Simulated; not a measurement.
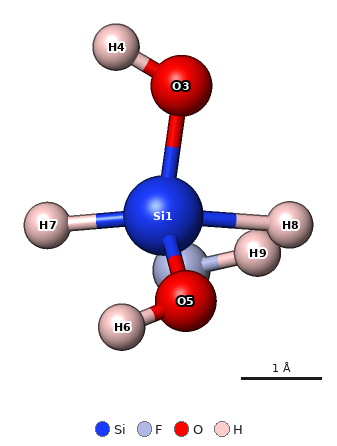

**Figure 1.** The input geometry (ball-and-stick view, seen at a tilt; atoms are numbered from 1 in the order of the input). Bond lengths as drawn: F–H 1.11 Å, H–O 0.97 Å, H–Si 1.49 to 1.65 Å and O–Si 1.67 Å.

SiH₅O₂F: molecular dynamics (part 1 of 3)

SiH₅O₂F, computed with RKS CAM-B3LYP-D4/cc-pVDZ.

It belongs to a series of runs on one base structure; here: dynamics from the highest image of the converged band. Figures and captions count atoms from 1; the log counts them from 0 in places.

### Input file
```yaml
crystal:
  periodic: [false, false, false]
  atoms:
    - { symbol: Si, position_ang: [0.164774, 0.230153, 0.036237] }
    - { symbol: F, position_ang: [0.138846, 0.070015, 2.007048] }
    - { symbol: O, position_ang: [1.626821, -0.066255, -0.716461] }
    - { symbol: H, position_ang: [1.664532, -0.930212, -1.147963] }
    - { symbol: O, position_ang: [-0.963247, 1.259468, -0.642034] }
    - { symbol: H, position_ang: [-1.705588, 0.794697, -1.050627] }
    - { symbol: H, position_ang: [-0.516097, -1.099804, 0.029632] }
    - { symbol: H, position_ang: [0.859118, 1.545978, 0.750835] }
    - { symbol: H, position_ang: [0.609941, 1.010159, 1.640535] }
basis:
  gaussian: { orbitals: cc-pVDZ }
hamiltonian:
  xc: cam_b3lyp
  dispersion: d4
md:
  timestep: 0.5
  n_steps: 200
  ensemble: nve
  temperature: 300.0
  initial_velocities: maxwell_boltzmann
  seed: 11985
```

Run on 2 threads of Arm Neoverse V1, 112 GiB of memory available, shared host.

Command:
```bash
dft run input.yaml --threads 2 --pin off --max-ram 3072MiB --backend cpu --events-out ev --progress --plain --runs-dir out
```

### What the program printed
```
Engine: dft, aarch64-unknown-linux-gnu
Functional definition: CAM-B3LYP
  parameter alpha = 0.19
  parameter beta = 0.46
  parameter omega = 0.33/bohr
  parameter ac = 0.81
  exchange = (1 - alpha - beta)*b88_x + beta*b88_x_sr(omega) + alpha*exact_x + beta*exact_x_lr(omega)
  correlation = (1 - ac)*vwn5_c + ac*lyp_c
889 factors; integrals over basis functions are off by at most 3.4e-4 eV
270 factors; integrals over basis functions are off by at most 1.1e-6 eV
mean field evaluation 1: about -14761.7946 eV, gradient 6.6e1 eV
mean field evaluation 2: about -14756.7014 eV, gradient 8.6e1 eV
mean field evaluation 4: about -14768.9841 eV, gradient 9.4e-1 eV
mean field evaluation 8: about -14769.0023 eV, gradient 1.2e-2 eV
mean field -14769.00228103 eV, -542.7508230387 hartree, gradient 6.5e-5 eV, S^2 0.000000; 0 other end points of the search recorded, 0 dependent functions left out
the calculation of the forces begins
reference -14769.00238577 eV, -542.7508268875 hartree; 22, 22 occupied and 63, 63 virtual orbitals, 889 factors
md step     0: t =     0.00 fs  T =   300.0 K  F+E_penalty+E_count = -14769.11331255 eV  E_kin = 0.271446 eV  conserved = -14768.84186655 eV  (23 SCF iters)
these checks for a lower state are left out or cut short: starts, cluster_reference, orbital_swaps, neighbouring_geometries, increment
889 factors; integrals over basis functions are off by at most 3.4e-4 eV
270 factors; integrals over basis functions are off by at most 1.1e-6 eV
mean field evaluation 16: about -14768.9789 eV, gradient 4.0e-3 eV
mean field -14768.99449503 eV, -542.7505369085 hartree, gradient 5.0e-5 eV, S^2 0.000000; 0 other end points of the search recorded, 0 dependent functions left out
the calculation of the forces begins
reference -14768.99459965 eV, -542.7505407532 hartree; 22, 22 occupied and 63, 63 virtual orbitals, 889 factors
md step     1: t =     0.50 fs  T =   291.4 K  F+E_penalty+E_count = -14769.10545480 eV  E_kin = 0.263691 eV  conserved = -14768.84176335 eV  (27 SCF iters)
[... from here on the SCF iterations and repeated set-up lines of each step are left out, up to the last step ...]
md step     2: t =     1.00 fs  T =   267.9 K  F+E_penalty+E_count = -14769.08383308 eV  E_kin = 0.242411 eV  conserved = -14768.84142234 eV  (27 SCF iters)
md step     3: t =     1.50 fs  T =   235.3 K  F+E_penalty+E_count = -14769.05390699 eV  E_kin = 0.212921 eV  conserved = -14768.84098567 eV  (27 SCF iters)
md step     4: t =     2.00 fs  T =   201.1 K  F+E_penalty+E_count = -14769.02261429 eV  E_kin = 0.181994 eV  conserved = -14768.84062065 eV  (27 SCF iters)
md step     5: t =     2.50 fs  T =   171.7 K  F+E_penalty+E_count = -14768.99577623 eV  E_kin = 0.155338 eV  conserved = -14768.84043792 eV  (27 SCF iters)
md step     6: t =     3.00 fs  T =   150.2 K  F+E_penalty+E_count = -14768.97636338 eV  E_kin = 0.135916 eV  conserved = -14768.84044748 eV  (27 SCF iters)
md step     7: t =     3.50 fs  T =   136.8 K  F+E_penalty+E_count = -14768.96431283 eV  E_kin = 0.123739 eV  conserved = -14768.84057425 eV  (27 SCF iters)
md step     8: t =     4.00 fs  T =   129.3 K  F+E_penalty+E_count = -14768.95766947 eV  E_kin = 0.116955 eV  conserved = -14768.84071445 eV  (26 SCF iters)
md step     9: t =     4.50 fs  T =   125.4 K  F+E_penalty+E_count = -14768.95421824 eV  E_kin = 0.113434 eV  conserved = -14768.84078395 eV  (27 SCF iters)
md step    10: t =     5.00 fs  T =   123.9 K  F+E_penalty+E_count = -14768.95282947 eV  E_kin = 0.112084 eV  conserved = -14768.84074510 eV  (27 SCF iters)
md step    11: t =     5.50 fs  T =   125.4 K  F+E_penalty+E_count = -14768.95404883 eV  E_kin = 0.113425 eV  conserved = -14768.84062369 eV  (27 SCF iters)
md step    12: t =     6.00 fs  T =   131.7 K  F+E_penalty+E_count = -14768.95966278 eV  E_kin = 0.119151 eV  conserved = -14768.84051206 eV  (27 SCF iters)
md step    13: t =     6.50 fs  T =   144.5 K  F+E_penalty+E_count = -14768.97124301 eV  E_kin = 0.130710 eV  conserved = -14768.84053326 eV  (27 SCF iters)
md step    14: t =     7.00 fs  T =   163.1 K  F+E_penalty+E_count = -14768.98829464 eV  E_kin = 0.147539 eV  conserved = -14768.84075543 eV  (27 SCF iters)
md step    15: t =     7.50 fs  T =   183.6 K  F+E_penalty+E_count = -14769.00726689 eV  E_kin = 0.166143 eV  conserved = -14768.84112397 eV  (27 SCF iters)
md step    16: t =     8.00 fs  T =   200.0 K  F+E_penalty+E_count = -14769.02241285 eV  E_kin = 0.180935 eV  conserved = -14768.84147797 eV  (27 SCF iters)
md step    17: t =     8.50 fs  T =   206.2 K  F+E_penalty+E_count = -14769.02824341 eV  E_kin = 0.186599 eV  conserved = -14768.84164434 eV  (26 SCF iters)
md step    18: t =     9.00 fs  T =   199.6 K  F+E_penalty+E_count = -14769.02217111 eV  E_kin = 0.180635 eV  conserved = -14768.84153574 eV  (27 SCF iters)
md step    19: t =     9.50 fs  T =   182.0 K  F+E_penalty+E_count = -14769.00586062 eV  E_kin = 0.164668 eV  conserved = -14768.84119234 eV  (27 SCF iters)
md step    20: t =    10.00 fs  T =   159.0 K  F+E_penalty+E_count = -14768.98461841 eV  E_kin = 0.143859 eV  conserved = -14768.84075912 eV  (27 SCF iters)
md step    21: t =    10.50 fs  T =   137.9 K  F+E_penalty+E_count = -14768.96514893 eV  E_kin = 0.124732 eV  conserved = -14768.84041710 eV  (27 SCF iters)
md step    22: t =    11.00 fs  T =   124.3 K  F+E_penalty+E_count = -14768.95275827 eV  E_kin = 0.112464 eV  conserved = -14768.84029418 eV  (27 SCF iters)
md step    23: t =    11.50 fs  T =   120.4 K  F+E_penalty+E_count = -14768.94936699 eV  E_kin = 0.108960 eV  conserved = -14768.84040691 eV  (27 SCF iters)
md step    24: t =    12.00 fs  T =   124.4 K  F+E_penalty+E_count = -14768.95322676 eV  E_kin = 0.112559 eV  conserved = -14768.84066783 eV  (27 SCF iters)
md step    25: t =    12.50 fs  T =   131.9 K  F+E_penalty+E_count = -14768.96024857 eV  E_kin = 0.119304 eV  conserved = -14768.84094422 eV  (27 SCF iters)
md step    26: t =    13.00 fs  T =   138.1 K  F+E_penalty+E_count = -14768.96607410 eV  E_kin = 0.124956 eV  conserved = -14768.84111825 eV  (27 SCF iters)
md step    27: t =    13.50 fs  T =   140.2 K  F+E_penalty+E_count = -14768.96794710 eV  E_kin = 0.126824 eV  conserved = -14768.84112314 eV  (27 SCF iters)
md step    28: t =    14.00 fs  T =   137.9 K  F+E_penalty+E_count = -14768.96577079 eV  E_kin = 0.124808 eV  conserved = -14768.84096317 eV  (27 SCF iters)
md step    29: t =    14.50 fs  T =   134.0 K  F+E_penalty+E_count = -14768.96200535 eV  E_kin = 0.121281 eV  conserved = -14768.84072444 eV  (27 SCF iters)
md step    30: t =    15.00 fs  T =   132.3 K  F+E_penalty+E_count = -14768.96028884 eV  E_kin = 0.119738 eV  conserved = -14768.84055047 eV  (27 SCF iters)
md step    31: t =    15.50 fs  T =   135.6 K  F+E_penalty+E_count = -14768.96322552 eV  E_kin = 0.122661 eV  conserved = -14768.84056454 eV  (27 SCF iters)
md step    32: t =    16.00 fs  T =   143.4 K  F+E_penalty+E_count = -14768.97053550 eV  E_kin = 0.129755 eV  conserved = -14768.84078050 eV  (27 SCF iters)
md step    33: t =    16.50 fs  T =   152.3 K  F+E_penalty+E_count = -14768.97887176 eV  E_kin = 0.137789 eV  conserved = -14768.84108269 eV  (27 SCF iters)
md step    34: t =    17.00 fs  T =   157.3 K  F+E_penalty+E_count = -14768.98358664 eV  E_kin = 0.142288 eV  conserved = -14768.84129895 eV  (27 SCF iters)
md step    35: t =    17.50 fs  T =   154.8 K  F+E_penalty+E_count = -14768.98135877 eV  E_kin = 0.140052 eV  conserved = -14768.84130662 eV  (27 SCF iters)
md step    36: t =    18.00 fs  T =   144.8 K  F+E_penalty+E_count = -14768.97208288 eV  E_kin = 0.130986 eV  conserved = -14768.84109727 eV  (27 SCF iters)
md step    37: t =    18.50 fs  T =   130.7 K  F+E_penalty+E_count = -14768.95901405 eV  E_kin = 0.118240 eV  conserved = -14768.84077430 eV  (27 SCF iters)
md step    38: t =    19.00 fs  T =   117.9 K  F+E_penalty+E_count = -14768.94717955 eV  E_kin = 0.106684 eV  conserved = -14768.84049545 eV  (27 SCF iters)
md step    39: t =    19.50 fs  T =   111.1 K  F+E_penalty+E_count = -14768.94094438 eV  E_kin = 0.100555 eV  conserved = -14768.84038910 eV  (27 SCF iters)
md step    40: t =    20.00 fs  T =   112.2 K  F+E_penalty+E_count = -14768.94202896 eV  E_kin = 0.101542 eV  conserved = -14768.84048739 eV  (27 SCF iters)
md step    41: t =    20.50 fs  T =   119.7 K  F+E_penalty+E_count = -14768.94898609 eV  E_kin = 0.108264 eV  conserved = -14768.84072258 eV  (27 SCF iters)
md step    42: t =    21.00 fs  T =   129.6 K  F+E_penalty+E_count = -14768.95822734 eV  E_kin = 0.117250 eV  conserved = -14768.84097686 eV  (27 SCF iters)
md step    43: t =    21.50 fs  T =   137.8 K  F+E_penalty+E_count = -14768.96586213 eV  E_kin = 0.124721 eV  conserved = -14768.84114071 eV  (27 SCF iters)
md step    44: t =    22.00 fs  T =   141.8 K  F+E_penalty+E_count = -14768.96944533 eV  E_kin = 0.128298 eV  conserved = -14768.84114739 eV  (27 SCF iters)
md step    45: t =    22.50 fs  T =   141.5 K  F+E_penalty+E_count = -14768.96904806 eV  E_kin = 0.128059 eV  conserved = -14768.84098932 eV  (27 SCF iters)
md step    46: t =    23.00 fs  T =   139.9 K  F+E_penalty+E_count = -14768.96733788 eV  E_kin = 0.126605 eV  conserved = -14768.84073248 eV  (27 SCF iters)
md step    47: t =    23.50 fs  T =   141.4 K  F+E_penalty+E_count = -14768.96847562 eV  E_kin = 0.127966 eV  conserved = -14768.84050926 eV  (27 SCF iters)
md step    48: t =    24.00 fs  T =   149.8 K  F+E_penalty+E_count = -14768.97602757 eV  E_kin = 0.135570 eV  conserved = -14768.84045738 eV  (26 SCF iters)
md step    49: t =    24.50 fs  T =   166.0 K  F+E_penalty+E_count = -14768.99086427 eV  E_kin = 0.150238 eV  conserved = -14768.84062591 eV  (27 SCF iters)
md step    50: t =    25.00 fs  T =   187.3 K  F+E_penalty+E_count = -14769.01043055 eV  E_kin = 0.169500 eV  conserved = -14768.84093036 eV  (27 SCF iters)
md step    51: t =    25.50 fs  T =   208.7 K  F+E_penalty+E_count = -14769.03003798 eV  E_kin = 0.188833 eV  conserved = -14768.84120456 eV  (27 SCF iters)
md step    52: t =    26.00 fs  T =   225.6 K  F+E_penalty+E_count = -14769.04540379 eV  E_kin = 0.204098 eV  conserved = -14768.84130601 eV  (27 SCF iters)
md step    53: t =    26.50 fs  T =   236.1 K  F+E_penalty+E_count = -14769.05485355 eV  E_kin = 0.213659 eV  conserved = -14768.84119499 eV  (27 SCF iters)
md step    54: t =    27.00 fs  T =   242.1 K  F+E_penalty+E_count = -14769.05997317 eV  E_kin = 0.219028 eV  conserved = -14768.84094502 eV  (27 SCF iters)
md step    55: t =    27.50 fs  T =   247.3 K  F+E_penalty+E_count = -14769.06449489 eV  E_kin = 0.223796 eV  conserved = -14768.84069903 eV  (26 SCF iters)
md step    56: t =    28.00 fs  T =   255.9 K  F+E_penalty+E_count = -14769.07210534 eV  E_kin = 0.231515 eV  conserved = -14768.84059064 eV  (27 SCF iters)
md step    57: t =    28.50 fs  T =   269.4 K  F+E_penalty+E_count = -14769.08439136 eV  E_kin = 0.243720 eV  conserved = -14768.84067130 eV  (27 SCF iters)
md step    58: t =    29.00 fs  T =   286.4 K  F+E_penalty+E_count = -14769.10002893 eV  E_kin = 0.259139 eV  conserved = -14768.84088990 eV  (27 SCF iters)
md step    59: t =    29.50 fs  T =   303.3 K  F+E_penalty+E_count = -14769.11554392 eV  E_kin = 0.274412 eV  conserved = -14768.84113214 eV  (27 SCF iters)
md step    60: t =    30.00 fs  T =   315.9 K  F+E_penalty+E_count = -14769.12707331 eV  E_kin = 0.285791 eV  conserved = -14768.84128259 eV  (27 SCF iters)
md step    61: t =    30.50 fs  T =   321.5 K  F+E_penalty+E_count = -14769.13219011 eV  E_kin = 0.290923 eV  conserved = -14768.84126741 eV  (26 SCF iters)
md step    62: t =    31.00 fs  T =   320.5 K  F+E_penalty+E_count = -14769.13108232 eV  E_kin = 0.290006 eV  conserved = -14768.84107671 eV  (27 SCF iters)
md step    63: t =    31.50 fs  T =   316.0 K  F+E_penalty+E_count = -14769.12669548 eV  E_kin = 0.285919 eV  conserved = -14768.84077657 eV  (27 SCF iters)
md step    64: t =    32.00 fs  T =   312.9 K  F+E_penalty+E_count = -14769.12366128 eV  E_kin = 0.283160 eV  conserved = -14768.84050089 eV  (27 SCF iters)
md step    65: t =    32.50 fs  T =   315.9 K  F+E_penalty+E_count = -14769.12622271 eV  E_kin = 0.285833 eV  conserved = -14768.84038952 eV  (27 SCF iters, 3 dispersion substeps)
md step    66: t =    33.00 fs  T =   326.7 K  F+E_penalty+E_count = -14769.13611815 eV  E_kin = 0.295623 eV  conserved = -14768.84049517 eV  (27 SCF iters, 3 dispersion substeps)
md step    67: t =    33.50 fs  T =   343.8 K  F+E_penalty+E_count = -14769.15181167 eV  E_kin = 0.311078 eV  conserved = -14768.84073374 eV  (27 SCF iters, 3 dispersion substeps)
md step    68: t =    34.00 fs  T =   363.4 K  F+E_penalty+E_count = -14769.16976029 eV  E_kin = 0.328821 eV  conserved = -14768.84093950 eV  (27 SCF iters, 3 dispersion substeps)
md step    69: t =    34.50 fs  T =   382.3 K  F+E_penalty+E_count = -14769.18689789 eV  E_kin = 0.345917 eV  conserved = -14768.84098132 eV  (27 SCF iters, 3 dispersion substeps)
md step    70: t =    35.00 fs  T =   399.8 K  F+E_penalty+E_count = -14769.20262629 eV  E_kin = 0.361784 eV  conserved = -14768.84084250 eV  (27 SCF iters, 3 dispersion substeps)
md step    71: t =    35.50 fs  T =   418.3 K  F+E_penalty+E_count = -14769.21909763 eV  E_kin = 0.378480 eV  conserved = -14768.84061761 eV  (27 SCF iters, 3 dispersion substeps)
md step    72: t =    36.00 fs  T =   441.3 K  F+E_penalty+E_count = -14769.23979046 eV  E_kin = 0.399341 eV  conserved = -14768.84044946 eV  (27 SCF iters, 3 dispersion substeps)
md step    73: t =    36.50 fs  T =   471.8 K  F+E_penalty+E_count = -14769.26731997 eV  E_kin = 0.426869 eV  conserved = -14768.84045083 eV  (27 SCF iters, 3 dispersion substeps)
md step    74: t =    37.00 fs  T =   509.5 K  F+E_penalty+E_count = -14769.30168984 eV  E_kin = 0.461042 eV  conserved = -14768.84064771 eV  (27 SCF iters, 3 dispersion substeps)
md step    75: t =    37.50 fs  T =   551.4 K  F+E_penalty+E_count = -14769.33987128 eV  E_kin = 0.498902 eV  conserved = -14768.84096967 eV  (27 SCF iters, 3 dispersion substeps)
md step    76: t =    38.00 fs  T =   591.9 K  F+E_penalty+E_count = -14769.37687141 eV  E_kin = 0.535582 eV  conserved = -14768.84128944 eV  (27 SCF iters, 3 dispersion substeps)
md step    77: t =    38.50 fs  T =   625.8 K  F+E_penalty+E_count = -14769.40769580 eV  E_kin = 0.566211 eV  conserved = -14768.84148455 eV  (27 SCF iters, 3 dispersion substeps)
md step    78: t =    39.00 fs  T =   649.6 K  F+E_penalty+E_count = -14769.42927190 eV  E_kin = 0.587790 eV  conserved = -14768.84148182 eV  (27 SCF iters, 3 dispersion substeps)
md step    79: t =    39.50 fs  T =   663.5 K  F+E_penalty+E_count = -14769.44160619 eV  E_kin = 0.600327 eV  conserved = -14768.84127926 eV  (26 SCF iters, 3 dispersion substeps)
md step    80: t =    40.00 fs  T =   670.7 K  F+E_penalty+E_count = -14769.44780128 eV  E_kin = 0.606847 eV  conserved = -14768.84095443 eV  (27 SCF iters, 3 dispersion substeps)
md step    81: t =    40.50 fs  T =   676.5 K  F+E_penalty+E_count = -14769.45280878 eV  E_kin = 0.612154 eV  conserved = -14768.84065469 eV  (27 SCF iters, 3 dispersion substeps)
md step    82: t =    41.00 fs  T =   685.9 K  F+E_penalty+E_count = -14769.46114446 eV  E_kin = 0.620605 eV  conserved = -14768.84053966 eV  (27 SCF iters, 3 dispersion substeps)
md step    83: t =    41.50 fs  T =   700.5 K  F+E_penalty+E_count = -14769.47449460 eV  E_kin = 0.633813 eV  conserved = -14768.84068180 eV  (27 SCF iters, 3 dispersion substeps)
md step    84: t =    42.00 fs  T =   718.0 K  F+E_penalty+E_count = -14769.49069202 eV  E_kin = 0.649695 eV  conserved = -14768.84099691 eV  (27 SCF iters, 3 dispersion substeps)
md step    85: t =    42.50 fs  T =   733.6 K  F+E_penalty+E_count = -14769.50502221 eV  E_kin = 0.663737 eV  conserved = -14768.84128555 eV  (27 SCF iters, 3 dispersion substeps)
md step    86: t =    43.00 fs  T =   742.5 K  F+E_penalty+E_count = -14769.51321981 eV  E_kin = 0.671854 eV  conserved = -14768.84136593 eV  (27 SCF iters, 3 dispersion substeps)
md step    87: t =    43.50 fs  T =   743.8 K  F+E_penalty+E_count = -14769.51418812 eV  E_kin = 0.672993 eV  conserved = -14768.84119475 eV  (27 SCF iters, 3 dispersion substeps)
md step    88: t =    44.00 fs  T =   740.2 K  F+E_penalty+E_count = -14769.51064076 eV  E_kin = 0.669752 eV  conserved = -14768.84088874 eV  (27 SCF iters, 3 dispersion substeps)
md step    89: t =    44.50 fs  T =   736.8 K  F+E_penalty+E_count = -14769.50734516 eV  E_kin = 0.666709 eV  conserved = -14768.84063621 eV  (27 SCF iters, 3 dispersion substeps)
md step    90: t =    45.00 fs  T =   737.9 K  F+E_penalty+E_count = -14769.50826348 eV  E_kin = 0.667689 eV  conserved = -14768.84057419 eV  (27 SCF iters, 3 dispersion substeps)
md step    91: t =    45.50 fs  T =   744.6 K  F+E_penalty+E_count = -14769.51444503 eV  E_kin = 0.673731 eV  conserved = -14768.84071430 eV  (27 SCF iters, 3 dispersion substeps)
```

Timing: the CAM-B3LYP-D4/cc-pVDZ dynamics run behind this (9 atoms in its input) took 6.7 min (wall time) on 2 threads of Arm Neoverse V1. The machine was shared, and the program was a development build.
